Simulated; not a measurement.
**Band gap of Ge4H (hydrogen-terminated (111) film, 8 layers) from density functionals to GW**

Wanted: a ladder of band gaps for Ge4H (hydrogen-terminated (111) film, 8 layers), from density functionals to G0W0.

Program: an electronic-structure code. Level of theory: density functionals, hybrids and G0W0, plane waves, PAW. Results are calculated unless marked as measured.

## Step 1: The starting structure

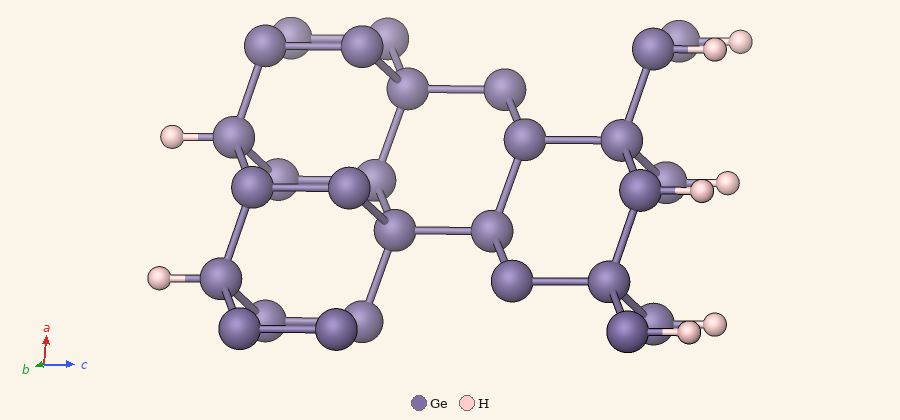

Start, viewed from the side, with the c axis across the page; germanium purple, hydrogen pink. 2×1×1 cells are drawn. Some periodic images of atoms are drawn too.

The cell holds 10 atoms: 8 Ge and 2 H. Its edges and angles: a = 3.961 Å, b = 3.961 Å, c = 50.600 Å, α = 90.0°, β = 90.0°, γ = 120.0°. It derives from Ge. Vacuum lies along c.

The structure was relaxed with PBEsol (ions only). The runs that relaxed it are not among those shown. The Coulomb interaction is cut off across the vacuum.

The logs state that the PAW files were generated under PBE.

## Step 2: PBEsol on the 6×6×1 mesh

Levels along a band path and on the mesh show where this functional puts the band edges.

This step: DFT, PBEsol, plane waves, PAW; PAW set soft_1.

Input file input.yaml:

```yaml
crystal:
  lattice:
    - [3.9608020663, 0.0, 0.0]
    - [-1.9804010331, 3.4301552088, 0.0]
    - [0.0, 0.0, 50.6]
  atoms:
    - { symbol: Ge, position: [0.3333333333, 0.6666666667, 0.3953385974] }
    - { symbol: Ge, position: [0.0, 0.0, 0.4111032679] }
    - { symbol: Ge, position: [0.0, 0.0, 0.4593520457] }
    - { symbol: Ge, position: [0.6666666667, 0.3333333333, 0.4758093168] }
    - { symbol: Ge, position: [0.6666666667, 0.3333333333, 0.5241906832] }
    - { symbol: Ge, position: [0.3333333333, 0.6666666667, 0.5406479543] }
    - { symbol: Ge, position: [0.3333333333, 0.6666666667, 0.5888967321] }
    - { symbol: Ge, position: [0.0, 0.0, 0.6046614026] }
    - { symbol: H, position: [0.3333333333, 0.6666666667, 0.3646678914] }
    - { symbol: H, position: [0.0, 0.0, 0.6353321086] }
  periodic: [true, true, false]
kpoints:
  mp_grid: { grid: [6, 6, 1] }
  band_path:
    path:
      - [0, 0, 0]
      - [0.5, 0, 0]
      - [0.3333333333333, 0.3333333333333, 0]
      - [0, 0, 0]
    npoints: 10
hamiltonian:
  xc: pbesol
  pseudopotentials: { kind: paw, paw: { folder: soft_1 }, xc_functional: pbe }
scf:
  occupations: { method: fermi_dirac, width: 0.02 }
  n_extra_bands: 7
output:
  eigenvalues: true
  forces: true
  stress: true
  write_density: true
  write_potential: true
  elf: true
  volumetric_format: npy
```

Started as:

```
dft run input.yaml --threads 3 --pin off --max-ram 92160MiB --backend cuda --events-out ev --progress --plain --runs-dir out --devices 1 --max-vram 13GiB
```

Numbers of over 12 decimals in the logs are rounded to 6 here.

What it wrote:

```text
scf.n_extra_bands = 7 over 57 filled bands (N_el = 114.0): the run solves 64 bands
GPUs: using 1 of 1 available (devices: 1).
Engine: dft, x86_64-unknown-linux-gnu
Pseudopotentials: kind: paw
Pseudopotential: Ge, paw, valence charge 14, recommended cutoff 420 eV (normal), soft_1/Ge.paw
Pseudopotential: H, paw, valence charge 1, recommended cutoff 420 eV (normal), soft_1/H.paw
Functional definition: PBEsol
  exchange = pbesol_x
  correlation = pbesol_c
device memory: the entry about to start is reckoned to put 6.6 GiB on a device that reports 41.6 GiB free (of which the cap on the GPU budget leaves the run 13.0 GiB)
GPU FFT provider: cuFFT
GPU libraries: cuBLAS 13.8.2, cuFFT 12.4.0, cuSOLVER 12.3.4
Crystal: 10 atoms, lattice volume = 687.460 Å³
Basis set: ecut = 420 eV, 13597 PW (Γ), exchange–correlation on 54×54×720 points (8 copies of the dense FFT grid, shifted against one another)
Bands: 64, of which v1, the nominal top of the filled ones, is band 57 counted from 1 (56 counted from 0)
Symmetry: 12 space group operations
Space group: P-3m1 (ITA 164), of the structure as read, at distance tolerance 8.8e-5 Å
k-points: 7 of 36
Non-local potential: Ge, projectors of the file, l = 0: 2, l = 1: 2, l = 2: 3, l = 3: 1
Non-local potential: H, projectors of the file, l = 0: 2, l = 1: 1
PAW form: soft (Blöchl's): semilocal exchange-correlation on the pseudo side does not see the compensation charge
PAW frozen core: Ge, regenerated for the run's functional, and the local potential with it (the file was generated under x = pbe(κ = 0.804, μ = 0.219515), c = pbe(β = 0.066725))
PAW one-centre angular grid: Ge, 590 points (default); XC on 64 Gauss nodes
PAW one-centre angular grid: H, 110 points (default); XC on 64 Gauss nodes
Initial density: superposition of atomic densities (neutral atoms: chi_scale 0, normalization atom)
Initial wavefunctions: pseudopotential atomic-orbital guess
GPU buffer pool allocated for 262440 grid points (all kernels)
GPU transforms: local potential and band sums: pruned to the plane-wave sphere, on 25×27×360
Functional: x = pbesol(κ = 0.804, μ = 0.123457), c = pbesol(β = 0.046)
iter 1 solved again at ethr=2.76e-3 eV; its pass at ethr=3.10e-3 eV (dr2=3.15e0 eV) is discarded
SCF iter   1: F=—  HF=-34059.362136 eV  |F-HF|=—  |Δ(HF+E_count)|=         —  Δρ=2.33e-2  dr2=3.12e0  ethr=2.76e-3  ⟨swp⟩=1.1  Hψ=2631  notcnv=0
preconditioner: auto → Resta (q_TF=auto, 2.022 Å⁻¹)  ε∞=1.5  [insulator: Δε(μ)=0.600 eV  Ē_g=21.329 eV  σ=0.020 eV  W_gap=1.00  n_scr=110 (ndim 8)  ℏωp=15.1 eV  f_vac=0.695  D(μ)=0.00/eV (n_scr^D=0)  ε∞_Penn≈1.5  vacuum switching on, ρ_ref=3.3e-2 e/Å³]
SCF iter   2: F=—  HF=-34058.764864 eV  |F-HF|=—  |Δ(HF+E_count)|=   5.97e-1  Δρ=1.10e-2  dr2=6.79e-1  ethr=2.73e-3  ⟨swp⟩=3.1  Hψ=601  notcnv=0
SCF iter   3: F=—  HF=-34058.673184 eV  |F-HF|=—  |Δ(HF+E_count)|=   9.17e-2  Δρ=2.13e-3  dr2=3.69e-1  ethr=5.95e-4  ⟨swp⟩=4.4  Hψ=825  notcnv=0  defer=8
SCF iter   4: F=—  HF=-34058.627080 eV  |F-HF|=—  |Δ(HF+E_count)|=   4.61e-2  Δρ=1.12e-3  dr2=1.82e-2  ethr=3.24e-4  ⟨swp⟩=4.1  Hψ=673  notcnv=0  defer=10
SCF iter   5: F=—  HF=-34058.625901 eV  |F-HF|=—  |Δ(HF+E_count)|=   1.18e-3  Δρ=4.50e-4  dr2=1.18e-3  ethr=1.60e-5  ⟨swp⟩=3.7  Hψ=702  notcnv=0  defer=10
SCF iter   6: F=—  HF=-34058.626041 eV  |F-HF|=—  |Δ(HF+E_count)|=   1.40e-4  Δρ=1.49e-4  dr2=1.48e-4  ethr=1.04e-6  ⟨swp⟩=3.1  Hψ=835  notcnv=0  defer=10
SCF iter   7: F=—  HF=-34058.626024 eV  |F-HF|=—  |Δ(HF+E_count)|=   1.69e-5  Δρ=3.41e-5  dr2=4.89e-6  ethr=1.30e-7  ⟨swp⟩=2.9  Hψ=661  notcnv=0  defer=10
SCF iter   8: F=—  HF=-34058.626196 eV  |F-HF|=—  |Δ(HF+E_count)|=   1.72e-4  Δρ=9.91e-6  dr2=5.44e-7  ethr=4.29e-9  ⟨swp⟩=3.4  Hψ=970  notcnv=0  defer=10
SCF iter   9: F=-34058.626197 eV  HF=-34058.626197 eV  |F-HF|=3.22e-8  |Δ(HF+E_count)|=   5.30e-7  Δρ=2.22e-6  dr2=3.73e-8  ethr=8.77e-11  ⟨swp⟩=23.1  Hψ=4908  notcnv=0
SCF 1 converged in 9 iterations: F = -34058.626197 eV  dr2 = 3.73e-8
[...]
device memory: the entry about to start is reckoned to put 4.8 GiB on a device that reports 39.3 GiB free (of which the cap on the GPU budget leaves the run 13.0 GiB)
NSCF: frozen V_eff on 31 k-points
WARN: The output density's exchange-correlation potential varies sharply where the density is thin. Do not read a vacuum level from v_tot or v_xc, or from such a field of the output density. On a cell that repeats whose density bears no net charge and no dipole along the vacuum's axis use v_es (v_loc + v_h of the components); under efield.dipole_correction with no amplitude use v_es + v_field, which holds any externa [...]
SCF converged after 9 iterations
Free energy (F): -34058.626197 eV
Harris-Foulkes:  -34058.626197 eV  (|F-HF|=3.22e-8)
Internal energy: -34058.626197 eV  (E = F + TS)
E sigma→0 (E₀):  -34058.626197 eV
Entropy (-TS):   -0.000000 eV (-0.000 meV/atom)
Fermi energy:    -3.961589 eV
--- Per-component energies (eV) ---
  E_band       = -2637.168242
  E_kinetic    = 770.570673
  E_local      = -736129.742955  (includes V_loc(G=0)·N_el)
  E_nonlocal   = 1760.558826
  E_hartree    = 366923.918344
  E_xc         = -585.648549
  E_vxc        = -543.383624  (∫ρ·V_xc dr)
  E_paw        = -15784.800214  (= ΣΔE_a)
  E_vpaw       = -2342.948777  (= ΣTr[D̂ρ^β])
  E_aug_tail   = -0.001693  (compensation charges beyond the density's cutoff)
  E_ewald      = 348979.175869
  E_core_change = 7.343502  (= ΣΔE_core)
  E_smearing   = -0.000000  (= −TS)
  E_closure    = 0.000000  (closes the sum)
  Σ components = -34058.626197   (vs F -34058.626197, Δ=0.00e0)
--- Forces (eV/Å), atoms counted from 1 ---
  atom   1  Ge    -0.00000000     0.00000000     0.00003805
  atom   2  Ge     0.00000000     0.00000000     0.00663401
  atom   3  Ge    -0.00000000     0.00000000    -0.00499326
  atom   4  Ge     0.00000000     0.00000000     0.00699639
  atom   5  Ge    -0.00000000     0.00000000    -0.00699639
  atom   6  Ge     0.00000000     0.00000000     0.00499326
  atom   7  Ge    -0.00000000    -0.00000000    -0.00663401
  atom   8  Ge     0.00000000    -0.00000000    -0.00003805
  atom   9  H     -0.00000000    -0.00000000    -0.00229478
  atom  10  H      0.00000000     0.00000000     0.00229478
  max |Σ_I F_I| component: 2.75e-17 eV/Å
--- 2D stress c σ (N/m, compression-positive) ---
        3.013265      -0.000000       0.000000
       -0.000000       3.013265       0.000000
        0.000000       0.000000       0.000000
  P = ½ c Tr σ = 3.0133 N/m
--- Band table (eV; the first three rows and the last of 7) ---
  k-point 0: bands = [... 53 lower, -4.6499, -4.6499, -4.2274, -4.2274, -3.7097, -3.5058, -3.3523, -3.1549, ... 3 higher]
  k-point 1: bands = [... 53 lower, -5.6535, -5.3293, -5.1634, -4.6991, -2.6328, -2.3988, -2.3434, -2.1461, ... 3 higher]
  k-point 2: bands = [... 53 lower, -6.4270, -5.9121, -5.9091, -5.4281, -3.2539, -3.1091, -2.8163, -2.4478, ... 3 higher]
  k-point 6: bands = [... 53 lower, -7.8224, -6.7794, -6.7794, -6.7589, -2.2796, -2.1589, -2.1589, -0.7431, ... 3 higher]
  ° read free of the cell's end (the report's vacuum.weakly_bound_levels)
```

Run time: 14 s. Hardware: 1 × NVIDIA H100 80GB HBM3 (shared by 6 runs) with 3 threads of AMD EPYC 7R13 (Zen 3), shared host; peak memory 1.2 GiB; 13 s of CPU time.

Numbers from this step:

- filled bands: 57
- gap: 0.5177 eV
- valence top at: Γ
- conduction bottom at: Γ
- least direct gap: 0.5177 eV
- cell height: 50.60 Å
- thickness between outer atoms: 13.70 Å
- ionisation potential (top face): 4.227 eV
- electron affinity (top face): 3.710 eV

Over mesh and path the gap is 0.518 eV, direct, at k = Γ. The program's warnings for this run: xc potential rough in thin density.

## Step 3: PBEsol+SOC on the 6×6×1 mesh

This run has two-component orbitals with spin-orbit coupling.

This step: DFT, PBEsol with spin-orbit coupling, plane waves, PAW; PAW set soft_1.

Edit input.yaml of step 2 so:

```diff
@@ -20,14 +20,13 @@
   band_path:
-    path:
-      - [0, 0, 0]
-      - [0.5, 0, 0]
-      - [0.3333333333333, 0.3333333333333, 0]
-      - [0, 0, 0]
-    npoints: 10
+    path: [[0.0, 0.0, 0.0], [0.5, 0.0, 0.0], [0.3333333333, 0.3333333333, 0.0]]
+    npoints: 1
 hamiltonian:
   xc: pbesol
-  pseudopotentials: { kind: paw, paw: { folder: soft_1 }, xc_functional: pbe }
+  pseudopotentials: { kind: paw_fr, paw: { folder: soft_1 }, xc_functional: pbe }
 scf:
   occupations: { method: fermi_dirac, width: 0.02 }
-  n_extra_bands: 7
+  n_extra_bands: 14
+magnetization:
+  noncollinear: true
+  spin_orbit: true
 output:
@@ -36,5 +35 @@
   stress: true
-  write_density: true
-  write_potential: true
-  elf: true
-  volumetric_format: npy
```

What it wrote:

```text
[...]
GPUs: using 1 of 1 available (devices: 1).
[...]
non-collinear run that drives no moment, with spin-orbit: no starting moment large enough to seed its density (crystal.atoms[].spin), no starting occupations that ask for one, no magnetisation constraint and no magnetic field, so the semilocal B_xc is pinned to zero
[...]
GPU FFT provider: cuFFT
GPU libraries: cuBLAS 13.8.2, cuFFT 12.4.0, cuSOLVER 12.3.4
Crystal: 10 atoms, lattice volume = 687.460 Å³
Basis set: ecut = 420 eV, 13597 PW (Γ), exchange–correlation on 54×54×720 points (8 copies of the dense FFT grid, shifted against one another)
Bands: 128, of which v1, the nominal top of the filled ones, is band 114 counted from 1 (113 counted from 0)
Symmetry: 12 space group operations + 12 with time reversal
[...]
k-points: 7 of 36
[...]
atom   8  Ge     0.00000000     0.00000000     0.00023537
  atom   9  H     -0.00000000    -0.00000000    -0.00053244
  atom  10  H      0.00000000     0.00000000     0.00053244
  max |Σ_I F_I| component: 1.40e-17 eV/Å
--- 2D stress c σ (N/m, compression-positive) ---
        2.985785      -0.000000       0.000000
       -0.000000       2.985785       0.000000
        0.000000       0.000000       0.000000
  P = ½ c Tr σ = 2.9858 N/m
--- Band table (eV; the first three rows and the last of 7) ---
  k-point 0: bands = [... 110 lower, -4.3177, -4.3177, -4.1280, -4.1280, -3.7080, -3.7080, -3.5043, -3.5043, ... 10 higher]
  k-point 1: bands = [... 110 lower, -5.1569, -5.1569, -4.6926, -4.6926, -2.6334, -2.6334, -2.3991, -2.3991, ... 10 higher]
  k-point 2: bands = [... 110 lower, -5.8855, -5.8855, -5.4178, -5.4178, -3.2525, -3.2525, -3.1079, -3.1079, ... 10 higher]
  k-point 6: bands = [... 110 lower, -6.7771, -6.7771, -6.7587, -6.7587, -2.2791, -2.2791, -2.1620, -2.1620, ... 10 higher]
  ° read free of the cell's end (the report's vacuum.weakly_bound_levels)
[key lines of the parts left out:]
SCF converged after 9 iterations
Magnetization: |M| = 0.0000 μB,  M = (+0.0000, +0.0000, +0.0000) μB
Free energy (F): -34059.379696 eV
Fermi energy:    -3.918039 eV
```

The job ended after 12 s (1 × NVIDIA H100 80GB HBM3 (shared by 6 runs) with 3 threads; peak memory 1.3 GiB).

This step gave:

```yaml
gap: 0.4200 eV
valence_top_at: Γ
conduction_bottom_at: Γ
least_direct_gap: 0.4200 eV
cell_height: 50.60 Å
thickness_between_outer_atoms: 13.70 Å
ionisation_potential_top_face: 4.128 eV
electron_affinity_top_face: 3.708 eV
```

Over mesh and listed points the gap is 0.420 eV, direct, at k = Γ. PBEsol+SOC against PBEsol: 0.420 − 0.518 = −0.098 eV, with the same mesh, set of files (read in its fully relativistic form for the spin-orbit run) and cutoff, and both edges at the same k points. The spin-orbit run sees mesh and listed points alone, so its gap is an upper bound: the coupling can move an edge off these points, and the change over the zone, its sign included where it is small, is not known.

## Step 4: HSE06 on the 6×6×1 mesh

HSE06 mixes in a quarter of exact exchange at short range.

This step: DFT, HSE06, plane waves, PAW; PAW set soft_1.

Edit input.yaml of step 3 so:

```diff
@@ -23,13 +23,8 @@
 hamiltonian:
-  xc: pbesol
-  pseudopotentials: { kind: paw_fr, paw: { folder: soft_1 }, xc_functional: pbe }
+  xc: hse06
+  pseudopotentials: { kind: paw, paw: { folder: soft_1 } }
 scf:
-  occupations: { method: fermi_dirac, width: 0.02 }
-  n_extra_bands: 14
-magnetization:
-  noncollinear: true
-  spin_orbit: true
+  occupations: { method: fixed }
+  n_extra_bands: 7
 output:
   eigenvalues: true
-  forces: true
-  stress: true
```

What it wrote:

```text
[...]
GPUs: using 1 of 1 available (devices: 1).
[...]
davidson cushion auto → on  (no smearing: the cushion is to keep the highest requested band from converging to the state above it; pin scf.eigensolver.cushion to override)
[...]
GPU FFT provider: cuFFT
GPU libraries: cuBLAS 13.8.2, cuFFT 12.4.0, cuSOLVER 12.3.4
Crystal: 10 atoms, lattice volume = 687.460 Å³
Basis set: ecut = 420 eV, 13597 PW (Γ)
[...]
k-point 0: bands = [... 53 lower, -5.0290, -5.0290, -4.5783, -4.5783, -3.3350, -3.1003, -2.8497, -2.7337, ... 3 higher]
  k-point 1: bands = [... 53 lower, -6.1151, -5.7587, -5.5796, -5.0806, -2.2132, -2.0832, -1.9839, -1.7362, ... 3 higher]
  k-point 2: bands = [... 53 lower, -6.9646, -6.3993, -6.3787, -5.8754, -2.9710, -2.7467, -2.5139, -2.0848, ... 3 higher]
  k-point 6: bands = [... 53 lower, -8.5766, -7.3327, -7.3327, -7.3047, -1.9179, -1.7983, -1.7983, -0.2910, ... 3 higher]
  the weakly bound empty levels are not read free of the cell's end (exact_exchange)
[key lines of the parts left out:]
Free energy (F): -34398.195477 eV
Fermi energy:    -4.578296 eV
```

The job ended after 79 s (1 × NVIDIA H100 80GB HBM3 (shared by 6 runs) with 3 threads; peak memory 2.2 GiB; 1.9 min of CPU time).

This step gave:

```
gap                             : 1.243 eV
valence top at                  : Γ
conduction bottom at            : Γ
least direct gap                : 1.243 eV
ionisation potential (top face) : 4.578 eV
electron affinity (top face)    : 3.335 eV
exact-exchange fraction         : 0.25
```

Over mesh and listed points the gap is 1.243 eV, direct, at k = Γ. HSE06 against PBEsol: 1.243 − 0.518 = +0.725 eV, with the same mesh, files and cutoff, and both edges at the same k points.

## Step 5: G0W0@PBEsol, 6×6×1 mesh, 1013 empty bands, screening to 75 eV, PAW set soft_1 files

G0W0 replaces the xc potential by a self-energy built once from the orbitals of the start. Levels are corrected in the window of bands that the input names, at points of the mesh.

This step: G0W0 on PBEsol, plane waves, PAW; PAW set soft_1.

Edit input.yaml of step 4 so:

```diff
@@ -19,12 +19,13 @@
   mp_grid: { grid: [6, 6, 1] }
-  band_path:
-    path: [[0.0, 0.0, 0.0], [0.5, 0.0, 0.0], [0.3333333333, 0.3333333333, 0.0]]
-    npoints: 1
 hamiltonian:
-  xc: hse06
-  pseudopotentials: { kind: paw, paw: { folder: soft_1 } }
+  xc: pbesol
+  pseudopotentials: { kind: paw, paw: { folder: soft_1 }, xc_functional: pbe }
 scf:
   occupations: { method: fixed }
-  n_extra_bands: 7
-output:
-  eigenvalues: true
+  convergence: { dr2_threshold: 1.0e-10 }
+gw:
+  n_empty_bands: 1013
+  ecut_chi: 75.0
+  qp_bands: [v3, c3]
+  qp_kpoints: band_edges
+  screening: { model: contour_deformation }
```

What it wrote:

```text
GPUs: using 1 of 1 available (devices: 1).
[...]
GPU FFT provider: cuFFT
GPU libraries: cuBLAS 13.8.2, cuFFT 12.4.0, cuSOLVER 12.3.4
Crystal: 10 atoms, lattice volume = 687.460 Å³
Basis set: ecut = 420 eV, 13597 PW (Γ)
Bands: 69, of which v1, the nominal top of the filled ones, is band 57 counted from 1 (56 counted from 0)
Symmetry: 12 space group operations
[...]
k-points: 7 of 36
[...]
1    56     -5.1633   -15.2142     1.0517   -13.8642  0.7199    -5.4685    -5.4616  root
[...]
6    57     -6.7588   -14.7894     1.6121   -12.8474  0.7111    -7.0956    -7.0887  root
     6    58     -2.2794    -7.6514    -3.8310   -11.7294  0.7359    -2.0287    -2.0324  root
     6    59     -2.1588    -7.6056    -3.8406   -11.6964  0.7340    -1.9045    -1.9085  root
     6    60     -2.1588    -7.6056    -3.8406   -11.6964  0.7340    -1.9045    -1.9085  root
[key lines of the parts left out:]
SCF converged after 12 iterations
Free energy (F): -34058.626228 eV
Fermi energy:    -4.227217 eV
```

It took 2.5 min on 1 × NVIDIA H100 80GB HBM3 (shared by 6 runs) with 3 threads; peak memory 4.4 GiB; 4 min of CPU time.

This step gave:

* bands summed: 1070
* plane waves in the screening matrix: 1001
* G0W0 gap over the corrected points: 1.181 eV
* k of the valence top: 0, 0, 0
* k of the conduction bottom: 0, 0, 0
* starting gap on the mesh: 0.5177 eV
* Z at the valence top: 0.7325
* Z at the conduction bottom: 0.7377
* least direct G0W0 gap over the corrected points: 1.181 eV

Over 5 of 7 irreducible mesh points the G0W0 gap is 1.181 eV, direct, at k = Γ. The PBEsol gap of this run on the mesh is 0.518 eV. The two states that bound the G0W0 gap lie that far apart at the start, so the correction of the gap is 1.181 − 0.518 = +0.663 eV.

(Part 1 of 2 ends here.)

[Paths, hosts, dates, memory and timing lines, banners, echoed tables and standing remarks are left out of the program output.]

[Logs are printed without paths, hosts, clocks, repeated set-up lines and the standing remarks that a program may print on its own settings, such as how far it seeks lower states.]

[Runs of the session that timed out or met a known fault of the program may be left out.]

[Cells called generated may have been cut or substituted from an entry of the Crystallography Open Database or the Materials Project.]

[Hosts, paths, dates, database ids (printed as entryN), source tags and the programs' standing remarks are cut or masked in the printed files.]
